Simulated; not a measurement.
# C2H4ClFSi2: a changed input and its effect

System: C2H4ClFSi2.
Method of the first run: RKS SPW92/def2-TZVPP.

The geometry comes from this level: PBE0-D4/def2-TZVP. Text and figures count atoms from 1; the logs count them from 0 in places.

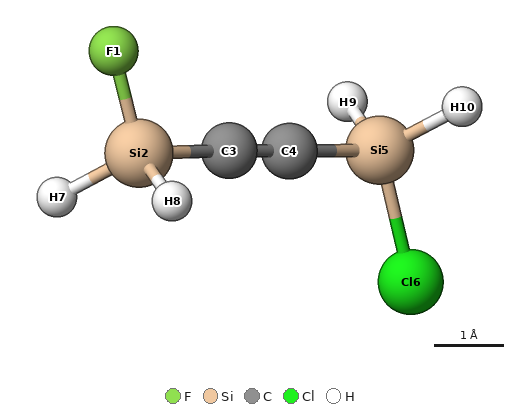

The structure (ball-and-stick view, seen at a tilt; atoms are numbered from 1 in the order of the input). Bond lengths as drawn: Cl–Si 2.05 Å, C–C 1.21 Å, C–Si 1.82 Å, F–Si 1.59 Å and H–Si 1.48 Å.

**The input, the first run**
```yaml
crystal:
  periodic: [false, false, false]
  atoms:
    - {symbol: F, position_ang: [-0.166378, -3.108168, 1.254638]}
    - {symbol: Si, position_ang: [0.201095, -2.437116, -0.144154]}
    - {symbol: C, position_ang: [0.043421, -0.628509, 0.013645]}
    - {symbol: C, position_ang: [-0.052458, 0.579410, 0.086461]}
    - {symbol: Si, position_ang: [-0.203438, 2.389863, 0.220200]}
    - {symbol: Cl, position_ang: [0.259800, 3.233391, -1.586665]}
    - {symbol: H, position_ang: [-0.749652, -2.928726, -1.163275]}
    - {symbol: H, position_ang: [1.598657, -2.783963, -0.476917]}
    - {symbol: H, position_ang: [-1.596262, 2.743132, 0.564940]}
    - {symbol: H, position_ang: [0.748416, 2.889387, 1.234128]}
basis:
  gaussian: {orbitals: def2-TZVPP}
hamiltonian: {xc: lda}
output: {orbitals: {seedname: orbitals}}
```

Hardware: 4 CPU threads, shared host.

**Output (the first run)**
```
Functional definition: SPW92
  exchange = slater_x
  correlation = pw_c
1622 factors; their error is unknown
mean field evaluation 1: about -32988.5744 eV, gradient 6.3e1 eV
mean field evaluation 2: about -32965.8801 eV, gradient 1.1e2 eV
mean field evaluation 4: about -32997.4297 eV, gradient 1.1e1 eV
mean field evaluation 8: about -32997.6908 eV, gradient 1.7e-1 eV
mean field evaluation 16: about -32997.6474 eV, gradient 2.9e-4 eV
mean field -32997.64741405 eV, -1212.6411758577 hartree, gradient 6.4e-5 eV, S^2 0.000000; 0 other end points of the search recorded, 0 dependent functions left out
reference -32997.64746064 eV, -1212.6411775699 hartree; 35, 35 occupied and 240, 240 virtual orbitals, 1622 factors
Total energy: -32997.64746064 eV, -1212.6411775699 hartree
```

For the second run the input was changed thus:
```diff
-hamiltonian: {xc: lda}
+hamiltonian: {xc: {name: r2SCAN0}, dispersion: d4}
```

Predict how the results change.

The total energies belong to different models, so their difference says nothing on which is more stable or more accurate. The HOMO goes from −7.51 to −8.78 eV. The LUMO goes from −2.81 to −1.56 eV.

**Output (the second run)**
```
Functional definition: r2SCAN0
  parameter a = 0.25
  parameter k0 = 0.174
  parameter k1 = 0.065
  parameter a1 = 4.9479
  exchange = (1 - a)*r2scan_x(k0 = k0, k1 = k1, a1 = a1) + a*exact_x
  correlation = r2scan_c
1659 factors; their error is unknown
mean field evaluation 1: about -33127.9595 eV, gradient 5.0e1 eV
mean field evaluation 2: about -33126.2578 eV, gradient 5.7e1 eV
mean field evaluation 4: about -33132.9335 eV, gradient 3.2e0 eV
mean field evaluation 8: about -33133.0361 eV, gradient 3.2e-1 eV
mean field evaluation 16: about -33133.0362 eV, gradient 5.8e-5 eV
mean field -33133.03621158 eV, -1217.6166223968 hartree, gradient 5.8e-5 eV, S^2 0.000000; 0 other end points of the search recorded, 0 dependent functions left out
reference -33133.03622285 eV, -1217.6166228111 hartree; 35, 35 occupied and 240, 240 virtual orbitals, 1659 factors
Total energy: -33133.11171984 eV, -1217.6193972745 hartree
```

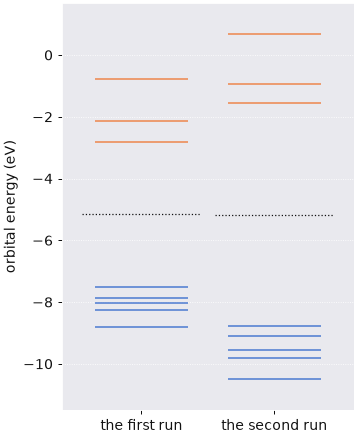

The five highest filled and three lowest empty orbital energies of the two runs; the dotted lines part filled from empty levels. The HOMO–LUMO gap is 4.70 eV in the first run and 7.23 eV in the second run.

**The two runs side by side**

| quantity | the first run | the second run |
| --- | --- | --- |
| outcome | converged | converged |
| total energy (hartree) | −1212.641178 | −1217.619397 |
| HOMO (eV) | −7.51 | −8.78 |
| LUMO (eV) | −2.81 | −1.56 |
| basis functions | 275 | 275 |
| wall time (shared host) | 1.6 s | 5.5 s |
